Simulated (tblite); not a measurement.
**Frequency calculation of C2H15B2N3Si2**

The run: frequency calculation of C2H15B2N3Si2. Method and program: GFN2-xTB harmonic vibrations, gas phase (tblite 0.8.0).

It belongs to a series of runs on one base structure; here: H on N replaced by BMe2.

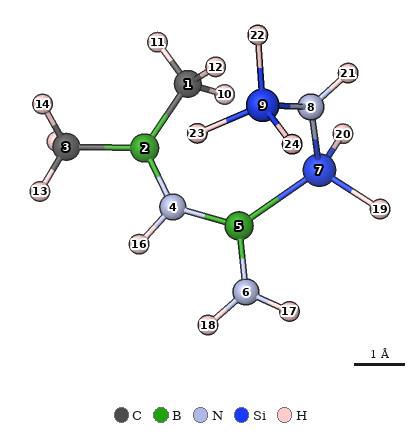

**Figure 1.** The structure as given in the input (ball-and-stick view, seen at a tilt; atoms are numbered from 1 in the order of the input).

### Input
```
{"job": {"kind": "ir", "xc": "GFN2-xTB", "basis": "xTB"}, "charge": 0, "multiplicity": 1}
C     -0.978771     0.588055    -1.756623
B     -1.708478     0.105168    -0.437111
C     -3.206814     0.573043    -0.166839
N     -1.095133    -0.748771     0.500150
B      0.209543    -1.338970     0.609336
N      0.398309    -2.178509     1.714922
Si     1.748192    -1.076681    -0.571909
N      2.320635     0.576916    -0.459779
Si     2.177691     1.703739     0.835956
H     -0.735153    -0.253519    -2.402022
H     -1.582514     1.280304    -2.339342
H     -0.037383     1.081433    -1.529138
H     -3.604128     0.259330     0.797974
H     -3.295293     1.656728    -0.219168
H     -3.873424     0.179450    -0.933644
H     -1.696990    -0.992285     1.279673
H      1.263569    -2.650960     1.909427
H     -0.309437    -2.370340     2.407431
H      2.905039    -1.940122    -0.185394
H      1.657478    -1.312054    -2.029359
H      3.035739     0.804241    -1.132209
H      2.443184     3.029302     0.269147
H      0.816444     1.600008     1.361719
H      3.135959     1.444256     1.924283
```

The first line tells a small driver script what to run in tblite; the rest is the geometry in Å.

Hardware: 1 CPU thread, shared host.

Run as:
```bash
OMP_NUM_THREADS=1 python <driver script> task.json out
```

### Output
```
mode    cm-1     km/mol
  1      26.3      0.34
  2      42.7      0.19
  3      51.5      0.21
  4      66.6      1.54
  5      74.9      0.62
  6      87.4      0.09
  7     120.5      0.29
  8     143.0      0.80
  9     149.3      0.12
 10     203.4      0.28
 11     242.4      1.99
 12     273.8      0.31
 13     319.1      0.93
 14     368.4      0.62
 15     381.4     22.54
 16     420.8     48.45
 17     464.5     12.23
 18     518.0     35.93
 19     541.7     22.72
 20     545.0     35.28
 21     565.7    106.58
 22     566.8     48.02
 23     577.4     39.52
 24     601.3     32.98
 25     666.9     34.73
 26     724.3     17.82
 27     731.4     51.76
 28     757.2    344.36
 29     771.8    314.18
 30     796.4     93.78
 31     810.3    203.79
 32     833.4    275.80
 33     851.3     39.24
 34     861.5     80.86
 35     863.6    257.29
 36     906.4    166.67
 37     936.8     13.31
 38     982.1    229.31
 39    1098.4     83.56
 40    1195.4    184.96
 41    1220.0    115.98
 42    1265.8    128.89
 43    1339.8     49.55
 44    1389.7    306.53
 45    1390.8    182.88
 46    1403.8    221.05
 47    1496.2      4.77
 48    1497.5      2.48
 49    1503.5      0.12
 50    1511.3      0.58
 51    1548.9     82.07
 52    1991.6    505.87
 53    2119.9    343.00
 54    2160.3    455.45
 55    2228.2    332.08
 56    2253.6    278.25
 57    3003.2     60.22
 58    3007.7     43.12
 59    3021.1     27.75
 60    3026.1     21.68
 61    3033.5     61.43
 62    3045.1     12.05
 63    3363.2     18.48
 64    3452.7      8.51
 65    3466.1      1.47
 66    3527.6      3.94
```

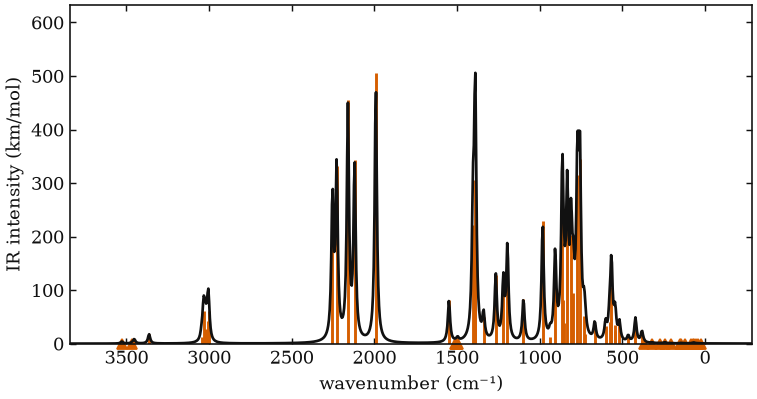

**Figure 2.** Harmonic infrared spectrum, unscaled: sticks (degenerate modes added up, dark ones marked on the axis) with a Lorentzian envelope of 16 cm⁻¹ full width, scaled to the tallest stick. 66 modes from 26 to 3528 cm⁻¹, none imaginary. The strongest line is at 1992 cm⁻¹ (506 km/mol).

### Results in brief

- outcome: converged
- total energy: −727.6803 eV
- zero-point energy: 113.5170 kcal/mol
- wall time: 1.4 s
- peak memory: 0.19 GiB

Hardware used: one thread of Arm Neoverse V1. The machine was shared with other jobs.
